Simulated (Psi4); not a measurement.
**CsNa (NaCs): CCSD/def2-SVPD (core potential)**

What is the vertical singlet–triplet gap of CsNa (NaCs) at CCSD/def2-SVPD (core potential)? 

The results are computed with Psi4 1.11.

4 further runs of the same task are left out: 1 that didn't finish, 3 set aside as unsound or not needed.

**1. The molecule**

The species is CsNa (2 atoms), meant as a singlet with charge 0. SMILES: `[Na][Cs]`. Geometry: a GFN2-xTB relaxation, a rough one for these elements and not checked as a minimum.

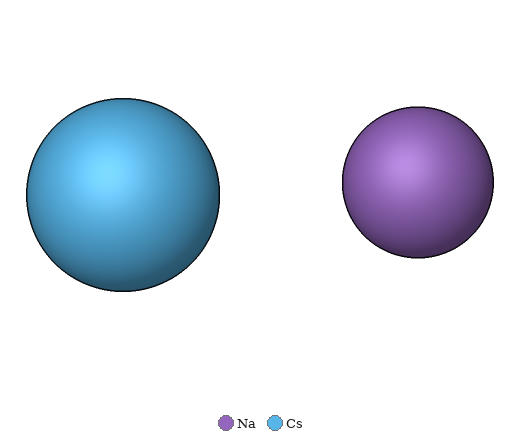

The structure, seen from a chosen angle (sodium purple, caesium blue).

**2. Energy and forces at CCSD/def2-SVPD (core potential)**

The input, input.inp:

```
memory 1600 mb

molecule mol {
  0 1
  Na
  Cs 1 3.38632
}

set {
  basis    def2-SVPD
  scf_type pk
}

E, wfn = gradient("ccsd", return_wfn=True)
print_variables()
```

Run with:

```console
psi4 input.inp input.out -n 1
```

input.out:

```text
[...]
    !!!  WARNING: ECP capability is in beta. Please check occupations closely.  !!!
[...]
  Running in c2v symmetry.
[...]
  Nuclear repulsion =   15.470641834300951
[...]
  Multiplicity = 1
[...]
  Nalpha       = 10
  Nbeta        = 10
[...]
    Number of basis functions: 45
[...]
   @RHF iter   1:  -181.59205597531957   -4.74408e-01   4.92390e-03 ADIIS/DIIS
[...]
   @RHF iter  13:  -181.63647686798069   -1.98952e-13   2.06751e-11 DIIS
[...]
    Orbital Energies [Eh]
    ---------------------
    Doubly Occupied:
       1A1   -40.447525     2A1    -2.773733     3A1    -1.496402
       1B1    -1.494699     1B2    -1.494699     4A1    -1.321347
       5A1    -0.685522     2B2    -0.683684     2B1    -0.683684
       6A1    -0.139771
[...]
  @RHF Final Energy:  -181.63647686798069
   => Energetics <=
    Nuclear Repulsion Energy =             15.4706418343009506
    One-Electron Energy =                -291.7721067727318882
    Two-Electron Energy =                  94.6649880704502209
    Total Energy =                       -181.6364768679806900
[...]
 Multipole Moments:
 ------------------------------------------------------------------------------------
     Multipole            Electronic (a.u.)      Nuclear  (a.u.)        Total (a.u.)
 ------------------------------------------------------------------------------------
 L = 1.  Multiply by 2.5417464519 to convert [e a0] to [Debye]
 Dipole X            :          0.0000000            0.0000000            0.0000000
 Dipole Y            :          0.0000000            0.0000000            0.0000000
 Dipole Z            :         53.5687153          -51.5176207            2.0510947
 Magnitude           :                                                    2.0510947
[...]
      * MP2 total energy                      = -181.695253653009473
[...]
      * CCSD total energy                     = -181.707025900204712
[...]
```

It took 8.4 s on 1 thread of AMD EPYC 7R43 (Zen 3), shared host; peak memory 0.2 GiB.

**3. The triplet**

The input, input.json:

```json
{
 "schema_name": "qcschema_input",
 "schema_version": 1,
 "molecule": {
  "schema_name": "qcschema_molecule",
  "schema_version": 2,
  "symbols": ["Na", "Cs"],
  "geometry": [0.0, 0.0, 0.0, 0.0, 0.0, 6.39921737],
  "molecular_charge": 0,
  "molecular_multiplicity": 3
 },
 "driver": "gradient",
 "model": {
  "method": "ccsd",
  "basis": "def2-SVPD"
 },
 "keywords": {
  "reference": "rohf",
  "scf_type": "pk"
 }
}
```

Run with:

```console
psi4 --qcschema input.json -n 1 --memory 1600MB
```

stdout:

```text
[...]
    !!!  WARNING: ECP capability is in beta. Please check occupations closely.  !!!
[...]
  Running in c2v symmetry.
[...]
  Nuclear repulsion =   15.470641841941372
[...]
  Multiplicity = 3
[...]
  Nalpha       = 11
  Nbeta        = 9
[...]
    Number of basis functions: 45
[...]
   @ROHF iter   1:  -181.61096117364110   -4.93313e-01   2.94682e-03 DIIS
[...]
   @ROHF iter  15:  -181.62355367296385    0.00000e+00   2.46146e-11 DIIS
[...]
    Orbital Energies [Eh]
    ---------------------
    Doubly Occupied:
       1A1   -40.495845     2A1    -2.821270     3A1    -1.543932
       1B1    -1.542596     1B2    -1.542596     4A1    -1.330236
       5A1    -0.696781     2B2    -0.691400     2B1    -0.691400
    Singly Occupied:
       6A1    -0.098004     7A1    -0.039801
[...]
  @ROHF Final Energy:  -181.62355367296385
   => Energetics <=
    Nuclear Repulsion Energy =             15.4706418419413723
    One-Electron Energy =                -291.1469380232584285
    Two-Electron Energy =                  94.0527425083531909
    Total Energy =                       -181.6235536729638795
[...]
 Multipole Moments:
 ------------------------------------------------------------------------------------
     Multipole            Electronic (a.u.)      Nuclear  (a.u.)        Total (a.u.)
 ------------------------------------------------------------------------------------
 L = 1.  Multiply by 2.5417464519 to convert [e a0] to [Debye]
 Dipole X            :          0.0000000            0.0000000            0.0000000
 Dipole Y            :          0.0000000            0.0000000            0.0000000
 Dipole Z            :         50.7805004          -51.5176206           -0.7371202
 Magnitude           :                                                    0.7371202
[...]
      * CCSD total energy                     = -181.674343107110900
[...]
```

The result, in JSON:

```text
{
 "driver": "gradient",
 "model": {
  "method": "ccsd",
  "basis": "def2-SVPD"
 },
 "success": true,
 "return_result": [0.0, -2.759348780177286e-31, 0.016220530411905187, 0.0, 2.759348780177286e-31, -0.01622053041211391],
 "properties": {
  "calcinfo_nbasis": 45,
  "calcinfo_nmo": 45,
  "calcinfo_nalpha": 11,
  "calcinfo_nbeta": 9,
  "calcinfo_natom": 2,
  "nuclear_repulsion_energy": 15.470641841941372,
  "return_energy": -181.6743431071109,
  "return_gradient": [0.0, -2.759348780177286e-31, 0.016220530411905187, 0.0, 2.759348780177286e-31, -0.01622053041211391],
  "scf_one_electron_energy": -291.14693802325843,
  "scf_two_electron_energy": 94.05274250835319,
  "scf_dipole_moment": [0.0, 0.0, -0.7371201874919109],
  "scf_total_energy": -181.62355367296385,
  "scf_iterations": 15,
  "ccsd_same_spin_correlation_energy": -0.017065875109371246,
  "ccsd_opposite_spin_correlation_energy": -0.03355838348177264,
  "ccsd_singles_energy": -0.00016517555591453862,
  "ccsd_doubles_energy": -0.05062425859114389,
  "ccsd_correlation_energy": -0.05078943414705842,
  "ccsd_total_energy": -181.6743431071109,
  "ccsd_iterations": 16
 }
}
```

Run time: 9.6 s. Hardware: 1 thread of AMD EPYC 7R43 (Zen 3), shared host; peak memory 0.18 GiB.

**4. Results**

At CCSD/def2-SVPD (core potential):

```
                                        quantity          value
                           singlet: total energy  -181.70703 Eh
    singlet: HOMO energy (Hartree–Fock orbitals)       -3.80 eV
    singlet: LUMO energy (Hartree–Fock orbitals)       -0.04 eV
  singlet: HOMO–LUMO gap (Hartree–Fock orbitals)        3.76 eV
                     singlet: correlation energy      -70.5 mEh
                          singlet: T1 diagnostic          0.014
               singlet: largest force on an atom     0.589 eV/Å
                           triplet: total energy  -181.67434 Eh
                     triplet: correlation energy      -50.8 mEh
                          triplet: T1 diagnostic          0.015
               triplet: largest force on an atom     0.834 eV/Å
vertical energy of the triplet above the singlet       0.889 eV
```

In words: At this shape the triplet lies 0.89 eV (85.8 kJ/mol) above the singlet. The largest force (singlet) is 0.59 eV/Å: the shape isn't a stationary point for this species at this level.
